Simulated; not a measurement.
# BN: one candidate structure

Where does BN go from the start given, ZrSi type (Cmcm, No. 63)?

Program: an electronic-structure code. Level of theory: DFT PBE, scalar-relativistic, plane waves, PAW. These are calculated values, not measurements.

4 further runs of the same task are left out: 4 set aside as unsound or not needed.

## (1) The starting structure

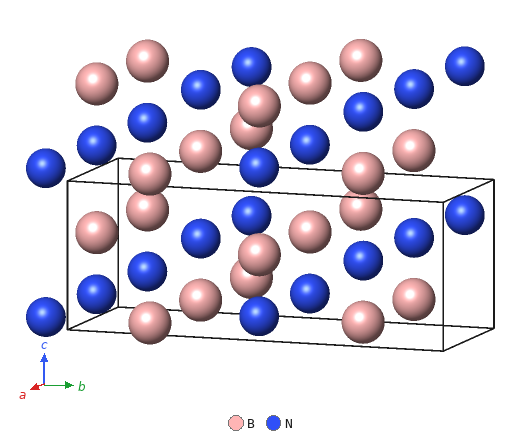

The starting structure, seen slightly off an axis (boron pink, nitrogen blue). 2×1×2 cells are drawn. The cell drawn here is the conventional one.

Structure file:

```cif
data_structure
_symmetry_space_group_name_H-M 'Cmcm'
_symmetry_Int_Tables_number 63
_cell_length_a 3.0804
_cell_length_b 8.1160
_cell_length_c 3.0673
_cell_angle_alpha 90.000
_cell_angle_beta 90.000
_cell_angle_gamma 90.000
_cell_volume 76.69
loop_
_atom_site_label
_atom_site_type_symbol
_atom_site_symmetry_multiplicity
_atom_site_Wyckoff_symbol
_atom_site_fract_x
_atom_site_fract_y
_atom_site_fract_z
_atom_site_occupancy
B1 B 4 c 0.50000 0.14560 0.25000 1
N1 N 4 c 0.50000 0.42240 0.25000 1
```

This is candidate A: ZrSi type (Cmcm, No. 63).

## (2) Probe: one point at the start (candidate A)

Contents of input.yaml:

```yaml
crystal:
  lattice:
    - [1.5402108943, -4.057989224, 0.0]
    - [1.5402108943, 4.057989224, 0.0]
    - [0.0, 0.0, 3.0673275409]
  atoms:
    - { symbol: B, position: [0.3544, 0.6456, 0.75] }
    - { symbol: B, position: [0.6456, 0.3544, 0.25] }
    - { symbol: "N", position: [0.0776, 0.9224, 0.75] }
    - { symbol: "N", position: [0.9224, 0.0776, 0.25] }
basis:
  ecutwfc: 420
kpoints:
  mp_grid: { grid: [6, 6, 6] }
hamiltonian:
  xc: pbe
scf:
  occupations: { method: gaussian, width: 0.1 }
  lower_state_search: "off"
output:
  forces: true
  stress: true
  eigenvalues: true
```

The run is started by

```sh
$ dft run input.yaml --threads 1 --pin off --max-ram 2560MiB --backend cpu --events-out ev --progress --plain --runs-dir out
```

Standard output, shortened:

```text
Warning: RAYON_NUM_THREADS=1 ignored (pool sized by the plan → 1); use --threads N
[...]
Pseudopotentials: kind: paw
Pseudopotential: B, paw, valence charge 3, recommended cutoff 420 eV (normal), B.paw
Pseudopotential: N, paw, valence charge 5, recommended cutoff 420 eV (normal), N.paw
Functional definition: PBE
[...]
Crystal: 4 atoms, lattice volume = 38.343 Å³
Basis set: ecut = 420 eV, 771 PW (Γ), exchange–correlation on 60×60×48 points (8 copies of the dense FFT grid, shifted against one another)
Bands: 12, of which v1, the nominal top of the filled ones, is band 8 counted from 1 (7 counted from 0)
Symmetry: 8 space group operations
Space group: Cmcm (ITA 63), of the structure as read, at distance tolerance 3.4e-5 Å
[...]
SCF converged after 6 iterations
Free energy (F): -1067.480900 eV
[...]
E sigma→0 (E₀):  -1067.477318 eV
Entropy (-TS):   -0.007164 eV (-1.791 meV/atom)
Fermi energy:    6.570225 eV
[...]
--- Forces (eV/Å), atoms counted from 1 ---
  atom   1  B      0.00000000     0.50048754     0.00000000
  atom   2  B      0.00000000    -0.50048754     0.00000000
  atom   3  N      0.00000000    -3.07446396     0.00000000
  atom   4  N      0.00000000     3.07446396     0.00000000
[...]
--- Stress (GPa, compression-positive) ---
      -35.380591       0.000000       0.000000
        0.000000     -13.719597       0.000000
        0.000000       0.000000     -27.562417
  P = ⅓ Tr σ = -25.5542 GPa (-255.542 kbar)
--- Band table (eV; the first three rows and the last of 52) ---
  k-point 0: bands = ["-10.9893", "-5.2957", "-0.7201", "1.7409", "2.9985", "3.8874", "4.6900", "5.2731", "7.0572", "7.2181", "9.5745", "10.8011"]
[...]
```

Wall time 1.5 s (1 thread of Arm Neoverse V1, shared host); peak memory 0.29 GiB.

From the probe: pressure -25.6 GPa, largest force 3.07 eV/Å, gap on this mesh none (metal). With stress or forces this large, a rough relaxation on a coarse mesh goes ahead of the careful one.

[end of part 1 of 4]
